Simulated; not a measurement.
# From PBE to G0W0: WSSe/WSSe (bilayer of trigonal-prismatic sheets)

Aim: the quasiparticle gap of WSSe/WSSe (bilayer of trigonal-prismatic sheets), starting from PBE.

Calculated with an electronic-structure code; PBE, then G0W0 on it, plane waves, PAW.

## 1. The structure

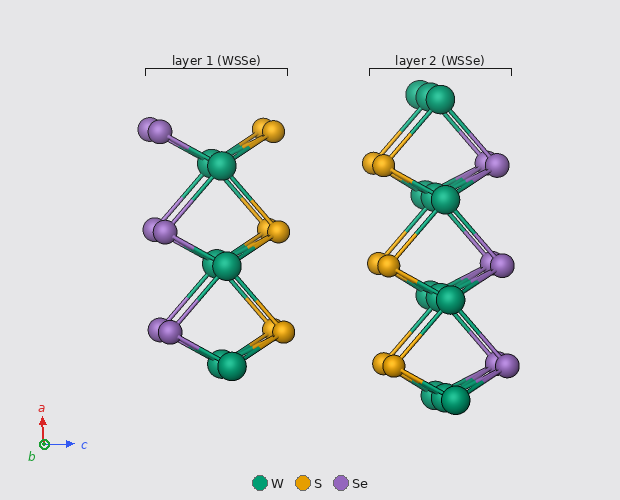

The starting structure, seen from the side, with the c axis across the page (tungsten teal, sulfur orange, selenium purple). 3×2×1 cells are drawn. Bonds to atoms that aren't drawn are left out. Some periodic images of atoms are drawn too.

The cell holds 6 atoms: 2 W, 2 S and 2 Se. Cell: a = 3.252 Å, b = 3.252 Å, c = 46.200 Å, α = 90.0°, β = 90.0°, γ = 120.0°. Regions: layer 1 (WSSe), 3 atoms (1 W, 1 S and 1 Se); layer 2 (WSSe), 3 atoms (1 W, 1 S and 1 Se). Vacuum lies along c.

The start is a generated structure, not a measured one. At the settings of the band run the largest force is still 0.13 eV/Å. Spin-orbit coupling is left out unless a step names it. The Coulomb interaction is cut off across the vacuum.

## 2. Relaxation

The structure is relaxed first.

This step: DFT, PBE-D3(BJ), plane waves, PAW; PAW set soft_1.

File input.yaml:

```yaml
crystal:
  lattice:
    - [3.2525, 0.0, 0.0]
    - [-1.62625, 2.8167476258, 0.0]
    - [0.0, 0.0, 46.2]
  atoms:
    - { symbol: W, position: [0.3333333333, 0.6666666667, 0.4324675325] }
    - { symbol: S, position: [0.6666666667, 0.3333333333, 0.4675324675] }
    - { symbol: Se, position: [0.6666666667, 0.3333333333, 0.3974025974] }
    - { symbol: W, position: [0.0, 0.0, 0.5675324675] }
    - { symbol: S, position: [0.3333333333, 0.6666666667, 0.5324675325] }
    - { symbol: Se, position: [0.3333333333, 0.6666666667, 0.6025974026] }
  periodic: [true, true, false]
kpoints:
  mp_grid: { grid: [9, 9, 1] }
hamiltonian:
  xc: pbe
  dispersion: d3bj
  pseudopotentials: { kind: paw, paw: { folder: soft_1 } }
scf:
  occupations: { method: fermi_dirac, width: 0.02 }
relax:
  f_tol: 0.01
  max_steps: 100
  cell: {}
```

Launch:

```
$ dft run input.yaml --threads 4 --pin off --max-ram 17510MiB --backend cpu --events-out ev --progress --plain --runs-dir out
```

Numbers of over 12 decimals in the logs are rounded to 6 here.

The log of the run:

```text
Engine: dft, aarch64-unknown-linux-gnu
Pseudopotentials: kind: paw
Pseudopotential: W, paw, valence charge 14, recommended cutoff 420 eV (normal), soft_1/W.paw
Pseudopotential: S, paw, valence charge 6, recommended cutoff 420 eV (normal), soft_1/S.paw
Pseudopotential: Se, paw, valence charge 16, recommended cutoff 420 eV (normal), soft_1/Se.paw
Functional definition: PBE
  parameter kappa = 0.804
  parameter beta = 0.066725
  exchange = pbe_x(kappa = kappa, mu = beta*pi^2/3)
  correlation = pbe_c(beta = beta)
Crystal: 6 atoms, lattice volume = 423.260 Å³
Basis set: ecut = 420 eV, 8423 PW (Γ), exchange–correlation on 48×48×640 points (8 copies of the dense FFT grid, shifted against one another)
Bands: 44, of which v1, the nominal top of the filled ones, is band 36 counted from 1 (35 counted from 0)
Symmetry: 6 space group operations
Space group: P3m1 (ITA 156), of the structure as read, at distance tolerance 7.5e-5 Å
k-points: 12 of 81 (time reversal used)
Non-local potential: W, projectors of the file, l = 0: 3, l = 1: 2, l = 2: 2, l = 3: 1
Non-local potential: S, projectors of the file, l = 0: 2, l = 1: 2, l = 2: 1
Non-local potential: Se, projectors of the file, l = 0: 2, l = 1: 2, l = 2: 3, l = 3: 1
PAW form: soft (Blöchl's): semilocal exchange-correlation on the pseudo side does not see the compensation charge
PAW one-centre angular grid: W, 590 points (default); XC on 64 Gauss nodes
PAW one-centre angular grid: S, 110 points (default); XC on 64 Gauss nodes
PAW one-centre angular grid: Se, 590 points (default); XC on 64 Gauss nodes
Initial density: superposition of atomic densities (neutral atoms: chi_scale 0, normalization atom)
Initial wavefunctions: pseudopotential atomic-orbital guess
Functional: x = pbe(κ = 0.804, μ = 0.219515), c = pbe(β = 0.066725)
SCF iter   1: F=—  HF=-33520.874907 eV  |F-HF|=—  |Δ(HF+E_count)|=         —  Δρ=2.10e-2  dr2=2.59e0  ethr=3.10e-3  ⟨swp⟩=18.2  Hψ=3735  notcnv=0
preconditioner: auto → Resta (q_TF=auto, 2.031 Å⁻¹)  ε∞=2.5  [insulator: Δε(μ)=1.358 eV  Ē_g=8.714 eV  σ=0.020 eV  W_gap=1.00  n_scr=28 (ndim 8)  ℏωp=10.8 eV  f_vac=0.711  D(μ)=0.00/eV (n_scr^D=0)  ε∞_Penn≈2.5  vacuum switching on, ρ_ref=5.5e-3 e/Å³]
SCF iter   2: F=—  HF=-33520.361556 eV  |F-HF|=—  |Δ(HF+E_count)|=   5.13e-1  Δρ=1.01e-2  dr2=1.32e0  ethr=3.10e-3  ⟨swp⟩=3.7  Hψ=1023  notcnv=0  defer=32
SCF iter   3: F=—  HF=-33520.348816 eV  |F-HF|=—  |Δ(HF+E_count)|=   1.27e-2  Δρ=7.56e-3  dr2=1.47e0  ethr=1.83e-3  ⟨swp⟩=4.3  Hψ=961  notcnv=0  defer=34
SCF iter   4: F=—  HF=-33520.202355 eV  |F-HF|=—  |Δ(HF+E_count)|=   1.46e-1  Δρ=2.42e-3  dr2=2.46e-2  ethr=1.83e-3  ⟨swp⟩=3.2  Hψ=775  notcnv=0  defer=32
SCF iter   5: F=—  HF=-33520.212558 eV  |F-HF|=—  |Δ(HF+E_count)|=   1.02e-2  Δρ=1.63e-3  dr2=1.30e-2  ethr=3.42e-5  ⟨swp⟩=3.9  Hψ=1220  notcnv=0  defer=32
SCF iter   6: F=—  HF=-33520.210853 eV  |F-HF|=—  |Δ(HF+E_count)|=   1.71e-3  Δρ=5.68e-4  dr2=2.03e-3  ethr=1.80e-5  ⟨swp⟩=3.4  Hψ=1008  notcnv=0  defer=32
SCF iter   7: F=—  HF=-33520.210876 eV  |F-HF|=—  |Δ(HF+E_count)|=   2.29e-5  Δρ=1.97e-4  dr2=9.73e-4  ethr=2.82e-6  ⟨swp⟩=3.3  Hψ=1003  notcnv=0  defer=32
SCF iter   8: F=—  HF=-33520.210820 eV  |F-HF|=—  |Δ(HF+E_count)|=   5.54e-5  Δρ=1.05e-4  dr2=4.39e-5  ethr=1.35e-6  ⟨swp⟩=2.8  Hψ=738  notcnv=0  defer=32
SCF iter   9: F=—  HF=-33520.210730 eV  |F-HF|=—  |Δ(HF+E_count)|=   9.02e-5  Δρ=4.14e-5  dr2=1.88e-5  ethr=6.10e-8  ⟨swp⟩=4.0  Hψ=1195  notcnv=0  defer=32
SCF iter  10: F=—  HF=-33520.210729 eV  |F-HF|=—  |Δ(HF+E_count)|=   1.09e-6  Δρ=1.82e-5  dr2=3.93e-6  ethr=2.61e-8  ⟨swp⟩=2.9  Hψ=824  notcnv=0  defer=32
SCF iter  11: F=—  HF=-33520.210729 eV  |F-HF|=—  |Δ(HF+E_count)|=   1.13e-7  Δρ=6.79e-6  dr2=4.78e-7  ethr=5.45e-9  ⟨swp⟩=3.2  Hψ=974  notcnv=0  defer=32
SCF iter  12: F=-33520.210729 eV  HF=-33520.210729 eV  |F-HF|=4.45e-8  |Δ(HF+E_count)|=   8.32e-9  Δρ=2.30e-6  dr2=2.97e-8  ethr=1.39e-10  ⟨swp⟩=5.6  Hψ=2737  notcnv=0
SCF 1 converged in 12 iterations: F = -33520.210729 eV  dr2 = 2.97e-8
  greatest PAW one-centre occupation: 1.000 electrons in one spin orbital (limit 2), on the Se atom at site 2 (counted from 0), in its partial waves of l = 2
relax step   1: F+E_penalty+E_count = -33520.21072901 eV  Δ(F+E_penalty+E_count) = +0.000e0 eV  max|allowed force component| = 2.695e0 eV/Å  Δτ_max = 0.0000 Å  P = -2.501 N/m  Ω = 423.260 Å³  fix = [c, alpha, beta]  reactions: c -0.000 N/m  (12 SCF iters, dr2 threshold 1.00e-7 eV, accepted)
[...]
relax step   2: F+E_penalty+E_count = -33520.37184876 eV  Δ(F+E_penalty+E_count) = -1.611e-1 eV  max|allowed force component| = 1.500e0 eV/Å  Δτ_max = 0.1922 Å  P = +1.447 N/m  Ω = 408.920 Å³  energy of the carried Pulay correction = +1.035e-3 eV  fix = [c, alpha, beta]  reactions: c +0.000 N/m  (10 SCF iters, dr2 threshold 6.00e-7 eV, accepted)
[...]
relax step   3: F+E_penalty+E_count = -33520.46872148 eV  Δ(F+E_penalty+E_count) = -9.687e-2 eV  max|allowed force component| = 1.319e-1 eV/Å  Δτ_max = 0.0648 Å  P = -1.281 N/m  Ω = 418.111 Å³  energy of the carried Pulay correction = +3.676e-4 eV  fix = [c, alpha, beta]  reactions: c -0.000 N/m  (10 SCF iters, dr2 threshold 6.00e-7 eV, accepted)
[...]
relax step   4: F+E_penalty+E_count = -33520.47241442 eV  Δ(F+E_penalty+E_count) = -3.693e-3 eV  max|allowed force component| = 4.720e-2 eV/Å  Δτ_max = 0.0149 Å  P = +0.001 N/m  Ω = 415.380 Å³  energy of the carried Pulay correction = +5.644e-4 eV  fix = [c, alpha, beta]  reactions: c +0.000 N/m  (7 SCF iters, dr2 threshold 6.00e-7 eV, accepted)
[...]
relax step   5: F+E_penalty+E_count = -33520.47253498 eV  Δ(F+E_penalty+E_count) = -1.206e-4 eV  max|allowed force component| = 2.247e-2 eV/Å  Δτ_max = 0.0183 Å  P = -0.099 N/m  Ω = 415.192 Å³  energy of the carried Pulay correction = +5.779e-4 eV  fix = [c, alpha, beta]  reactions: c -0.000 N/m  (8 SCF iters, dr2 threshold 1.39e-7 eV, accepted)
[...]
relax step   6: F+E_penalty+E_count = -33520.47268376 eV  Δ(F+E_penalty+E_count) = -1.488e-4 eV  max|allowed force component| = 4.085e-3 eV/Å  Δτ_max = 0.0085 Å  P = -0.001 N/m  Ω = 415.002 Å³  energy of the carried Pulay correction = +5.917e-4 eV  fix = [c, alpha, beta]  reactions: c -0.000 N/m  (9 SCF iters, dr2 threshold 3.16e-8 eV, accepted)
[...]
relax step   7: F+E_penalty+E_count = -33520.47210433 eV  Δ(F+E_penalty+E_count) = +5.794e-4 eV  max|allowed force component| = 3.963e-3 eV/Å  Δτ_max = 0.0000 Å  P = -0.003 N/m  Ω = 415.002 Å³  fix = [c, alpha, beta]  reactions: c -0.000 N/m  stress off target by 2.88e-3 N/m on what of the cell is left free  SCF on the basis re-selected at this cell (its energy is not comparable with the rows above)  (9 SCF iters)
basis re-selected at this cell: Δ(F+E_penalty+E_count) = +5.794e-4 eV, ΔP = -0.002 N/m vs the last step (what re-selecting the basis moved, of the pressure what is left beyond the Pulay correction that the steps carried, after the strain that the cell walked since its last selection, with what the two solves' SCF thresholds leave and, on support functions, any second-order correction that the steps lacked; it is no m [...]
SCF converged after 9 iterations
Free energy (F): -33520.472104 eV
Harris-Foulkes:  -33520.472104 eV  (|F-HF|=9.46e-11)
Internal energy: -33520.472104 eV  (E = F + TS)
E sigma→0 (E₀):  -33520.472104 eV
Fermi energy:    -3.868656 eV
--- Per-component energies (eV) ---
  E_band       = -2258.219725
  E_kinetic    = 1279.399783
  E_local      = -388987.442914  (includes V_loc(G=0)·N_el)
  E_nonlocal   = -690.134499
  E_hartree    = 193834.910576
  E_xc         = -884.950958
  E_vxc        = -811.116306  (∫ρ·V_xc dr)
  E_paw        = -22632.095386  (= ΣΔE_a)
  E_vpaw       = -718.746690  (= ΣTr[D̂ρ^β])
  E_aug_tail   = -0.000432  (compensation charges beyond the density's cutoff)
  E_ewald      = 184562.156638
  E_disp       = -2.314914  (pairwise vdW)
  E_smearing   = -0.000000  (= −TS)
  E_closure    = 0.000000  (closes the sum)
  Σ components = -33520.472104   (vs F -33520.472104, Δ=0.00e0)
--- Forces (eV/Å), atoms counted from 1 ---
  atom   1  W      0.00000000     0.00000000     0.00178854
  atom   2  S      0.00000000     0.00000000    -0.00379663
  atom   3  Se    -0.00000000    -0.00000000    -0.00026391
  atom   4  W      0.00000000     0.00000000    -0.00160953
  atom   5  S      0.00000000     0.00000000     0.00396279
  atom   6  Se     0.00000000    -0.00000000    -0.00008090
  max |Σ_I F_I| component: 3.60e-7 eV/Å
--- 2D stress c σ (N/m, compression-positive) ---
       -0.002881       0.000000      -0.000000
        0.000000      -0.002881      -0.000000
       -0.000000      -0.000000      -0.000000
  P = ½ c Tr σ = -0.0029 N/m
--- Relaxed structure (6 steps of the walk, 6 accepted, 1 SCFs on fresh bases) ---
  F+E_penalty+E_count = -33520.47210433 eV   max|allowed force component| = 3.963e-3 eV/Å   (the final SCF, on the basis selected at the relaxed cell)
  cell:  # Å, volume = 415.0021 Å³
    - [3.220615, 0.0, 0]
    - [-1.610308, 2.789134, 0]
    - [0, 0, 46.2]
  atoms:
    - { symbol: W, position: [0.333333, 0.666667, 0.435567] }
    - { symbol: S, position: [0.666667, 0.333333, 0.468894] }
    - { symbol: Se, position: [0.666667, 0.333333, 0.398388] }
    - { symbol: W, position: [-2.177572528613919e-17, -3.392348130790114e-17, 0.564420] }
    - { symbol: S, position: [0.333333, 0.666667, 0.531116] }
    - { symbol: Se, position: [0.333333, 0.666667, 0.601614] }
```

Elapsed: 42 s, on 4 threads of Arm Neoverse V1, shared host; peak memory 0.84 GiB.

Step by step:

| step | energy less that of the first step (eV) | largest force component (eV/Å) | volume (Å³) |
| --- | --- | --- | --- |
| 1 | 0.0000 | 2.6947 | 423.26 |
| 2 | -0.1611 | 1.4995 | 408.92 |
| 3 | -0.2580 | 0.1319 | 418.11 |
| 4 | -0.2617 | 0.0472 | 415.38 |
| 5 | -0.2618 | 0.0225 | 415.19 |
| 6 | -0.2620 | 0.0041 | 415.00 |
| 7* | -0.2614 | 0.0040 | 415.00 |

Relaxation steps marked * repeat the geometry before them on a plane-wave basis chosen anew for their cell, so energy and pressure can jump there.

The run keeps the 6 symmetry operations that it works with, so distortions that break them were not tested.

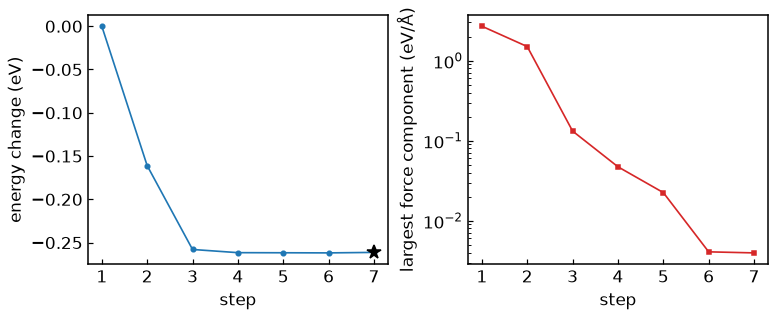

Energy and largest force along the relaxation. Stars mark steps on a basis chosen anew.

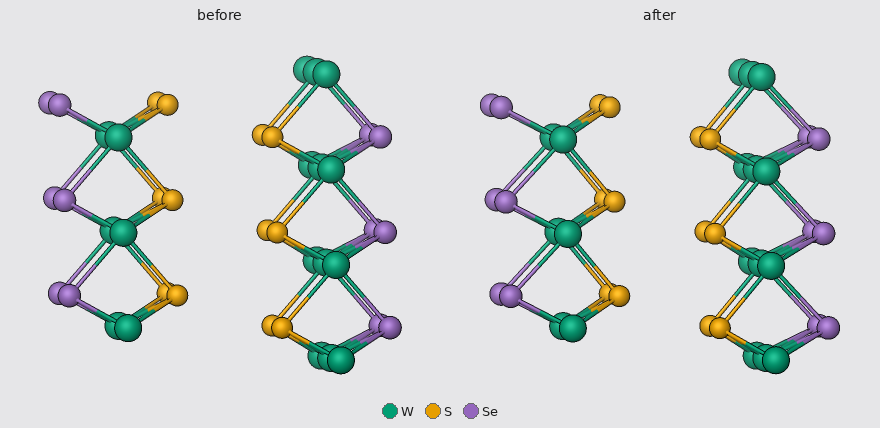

Before and after, at one scale. Bonds to atoms that aren't drawn are left out.

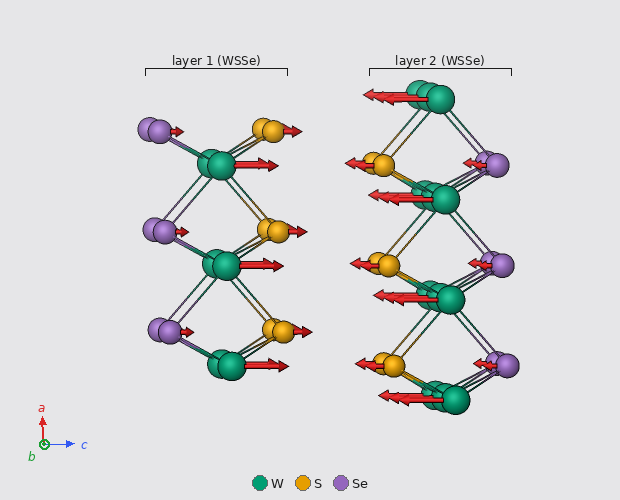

Displacements in the relaxation, exaggerated, measured against the changing cell; the longest in the cell stands for 0.14 Å. Bonds to atoms that aren't drawn are left out. 3×2×1 cells are drawn. Some periodic images of atoms are drawn too.

| cell as run | before | after | change |
| --- | --- | --- | --- |
| a (Å) | 3.252 | 3.221 | -1.0 % |
| b (Å) | 3.252 | 3.221 | -1.0 % |

The atoms that moved most (Å, along periodic axes as changes of fractional coordinates times the final cell, across vacuum about the mean position):

| atom | dx | dy | dz | length |
| --- | --- | --- | --- | --- |
| W4 | 0.000 | 0.000 | -0.144 | 0.144 |
| W1 | 0.000 | 0.000 | 0.143 | 0.143 |
| S2 | 0.000 | 0.000 | 0.063 | 0.063 |
| S5 | 0.000 | 0.000 | -0.062 | 0.062 |
| Se3 | 0.000 | 0.000 | 0.046 | 0.046 |
| Se6 | 0.000 | 0.000 | -0.045 | 0.045 |

The relaxed structure:

```xyz
6
Lattice="3.2206 0.0000 0.0000 -1.6103 2.7891 0.0000 0.0000 0.0000 46.2000" Properties=species:S:1:pos:R:3
W     0.0000    1.8594   20.1232
S     1.6103    0.9297   21.6629
Se    1.6103    0.9297   18.4055
W     0.0000    0.0000   26.0762
S     0.0000    1.8594   24.5376
Se    0.0000    1.8594   27.7946
```

## 3. The PBE band structure

Levels along a band path and on the mesh show where this functional puts the band edges.

This step: DFT, PBE, plane waves, PAW; PAW set soft_1.

The cell differs from the one that the last finished run ended in (c 46.200 → 42.000 Å).

File input.yaml:

```yaml
crystal:
  lattice:
    - [3.2206150645, 0.0, 0.0]
    - [-1.6103075322, 2.7891344616, 0.0]
    - [0.0, 0.0, 42.0]
  atoms:
    - { symbol: W, position: [0.3333333333, 0.6666666667, 0.4291221731] }
    - { symbol: S, position: [0.6666666667, 0.3333333333, 0.465782049] }
    - { symbol: Se, position: [0.6666666667, 0.3333333333, 0.3882257129] }
    - { symbol: W, position: [0.0, 0.0, 0.5708609256] }
    - { symbol: S, position: [0.3333333333, 0.6666666667, 0.534226794] }
    - { symbol: Se, position: [0.3333333333, 0.6666666667, 0.6117742871] }
  periodic: [true, true, false]
kpoints:
  mp_grid: { grid: [9, 9, 1] }
  band_path:
    path:
      - [0, 0, 0]
      - [0.5, 0, 0]
      - [0.3333333333333, 0.3333333333333, 0]
      - [0, 0, 0]
    npoints: 10
hamiltonian:
  xc: pbe
  pseudopotentials: { kind: paw, paw: { folder: soft_1 } }
scf:
  occupations: { method: fermi_dirac, width: 0.02 }
  n_extra_bands: 6
output:
  eigenvalues: true
  forces: true
  stress: true
  write_density: true
  write_potential: true
  elf: true
  volumetric_format: npy
```

The log of the run:

```text
[...]
Crystal: 6 atoms, lattice volume = 377.275 Å³
Basis set: ecut = 420 eV, 7485 PW (Γ), exchange–correlation on 48×48×576 points (8 copies of the dense FFT grid, shifted against one another)
Bands: 42, of which v1, the nominal top of the filled ones, is band 36 counted from 1 (35 counted from 0)
Symmetry: 6 space group operations
[...]
k-points: 12 of 81 (time reversal used)
[...]
SCF iter   1: F=—  HF=-33518.884906 eV  |F-HF|=—  |Δ(HF+E_count)|=         —  Δρ=2.21e-2  dr2=3.00e0  ethr=3.10e-3  ⟨swp⟩=15.2  Hψ=3264  notcnv=0
[...]
SCF iter  12: F=-33518.157189 eV  HF=-33518.157189 eV  |F-HF|=2.67e-8  |Δ(HF+E_count)|=   7.70e-8  Δρ=3.13e-6  dr2=4.68e-8  ethr=1.39e-10  ⟨swp⟩=27.2  Hψ=6020  notcnv=0
SCF 1 converged in 12 iterations: F = -33518.157189 eV  dr2 = 4.68e-8
[...]
NSCF: frozen V_eff on 31 k-points
WARN: The input density's exchange-correlation potential varies sharply where the density is thin. Do not read a vacuum level from v_tot or v_xc, or from such a field of the output density. On a cell that repeats whose density bears no net charge and no dipole along the vacuum's axis use v_es (v_loc + v_h of the components); under efield.dipole_correction with no amplitude use v_es + v_field, which holds any external [...]
SCF converged after 12 iterations
Free energy (F): -33518.157189 eV
[...]
Internal energy: -33518.157189 eV  (E = F + TS)
E sigma→0 (E₀):  -33518.157189 eV
Fermi energy:    -3.868942 eV
[...]
--- Forces (eV/Å), atoms counted from 1 ---
  atom   1  W      0.00000000     0.00000000    -0.08207980
  atom   2  S      0.00000000    -0.00000000    -0.02317824
  atom   3  Se    -0.00000000    -0.00000000    -0.12725743
  atom   4  W      0.00000000     0.00000000     0.08319370
  atom   5  S     -0.00000000    -0.00000000     0.02246517
  atom   6  Se     0.00000000    -0.00000000     0.12686444
  max |Σ_I F_I| component: 7.86e-6 eV/Å
--- 2D stress c σ (N/m, compression-positive) ---
        4.278510      -0.000000       0.000000
       -0.000000       4.278510       0.000000
        0.000000       0.000000       0.000000
  P = ½ c Tr σ = 4.2785 N/m
--- Band table (eV; the first three rows and the last of 12) ---
  k-point 0: bands = [... 32 lower, -6.2036, -6.2036, -5.4937, -4.3972, -2.1566, -2.1566, -2.0006, -2.0006, ... 2 higher]
  k-point 1: bands = [... 32 lower, -6.3781, -6.2624, -5.5086, -4.7461, -2.5093, -2.4092, -2.2272, -2.1800, ... 2 higher]
  k-point 2: bands = [... 32 lower, -6.6091, -6.5418, -5.8211, -5.5703, -3.1092, -2.8211, -2.5188, -2.3473, ... 2 higher]
  k-point 11: bands = [... 32 lower, -7.4866, -7.3248, -5.0783, -4.9809, -3.2631, -3.1771, -2.0624, -1.9859, ... 2 higher]
```

Elapsed: 15 s, on 4 threads; peak memory 0.9 GiB.

Numbers from this step:

* filled bands: 36
* gap: 1.024 eV
* valence top at: Γ
* conduction bottom at: k = (0.167, 0.167, 0.000)
* least direct gap: 1.718 eV
* cell height: 42 Å
* thickness between outer atoms: 9.389 Å
* ionisation potential (top face): 4.443 eV
* electron affinity (top face): 3.418 eV

Over mesh and path the gap is 1.024 eV, from k = Γ to k = (0.167, 0.167, 0.000). The least direct gap found is 1.718 eV, at k = (0.333, 0.333, 0.000). On the 9×9×1 mesh alone the same run gives 1.107 eV, so that mesh misses an edge of PBE: 1.107 − 1.024 = +0.083 eV. The program's warnings for this run: xc potential rough in thin density.

The electronic bands at the labelled points (eV, zero at the top of the highest nominally filled band):

| point | band 33 | band 34 | band 35 | band 36 | band 37 | band 38 | band 39 | band 40 |
| --- | --- | --- | --- | --- | --- | --- | --- | --- |
| Γ | -1.81 | -1.81 | -1.10 | 0.00 | 2.24 | 2.24 | 2.40 | 2.40 |
| M | -1.67 | -1.65 | -1.53 | -1.49 | 2.07 | 2.16 | 2.33 | 2.46 |
| K | -3.09 | -2.93 | -0.68 | -0.58 | 1.13 | 1.22 | 2.33 | 2.41 |
| Γ | -1.81 | -1.81 | -1.10 | 0.00 | 2.24 | 2.24 | 2.40 | 2.40 |

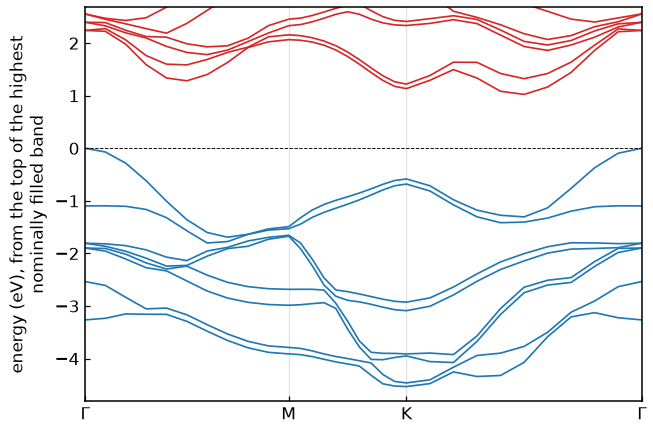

Electronic bands along the path; lines of filled and empty bands in two colours.

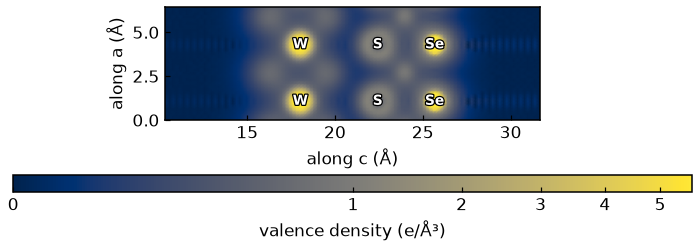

Valence density in the ca plane at fractional y = 0.667, with atoms of W and S and Se within 0.2 Å of it. It is the smooth field of the valence electrons, not physical close to the nuclei. The colour scale is stretched toward low values. The far vacuum is left out of the map.

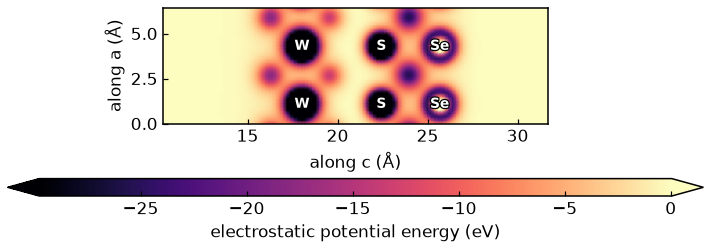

Electrostatic potential energy in the ca plane at fractional y = 0.667, with atoms of W and S and Se within 0.2 Å of it. With pseudopotentials it is smooth inside the atoms' cores, unlike the true potential. The far vacuum is left out of the map.

(Part 1 of 2 ends here.)

[Paths, hosts, dates, memory and timing lines, banners, echoed tables and standing remarks are left out of the program output.]

[Logs are printed without paths, hosts, clocks, repeated set-up lines and the standing remarks that a program may print on its own settings, such as how far it seeks lower states.]

[Runs of the session that timed out or met a known fault of the program may be left out.]

[Cells called generated may have been cut or substituted from an entry of the Crystallography Open Database or the Materials Project.]

[Hosts, paths, dates, database ids (printed as entryN), source tags and the programs' standing remarks are cut or masked in the printed files.]
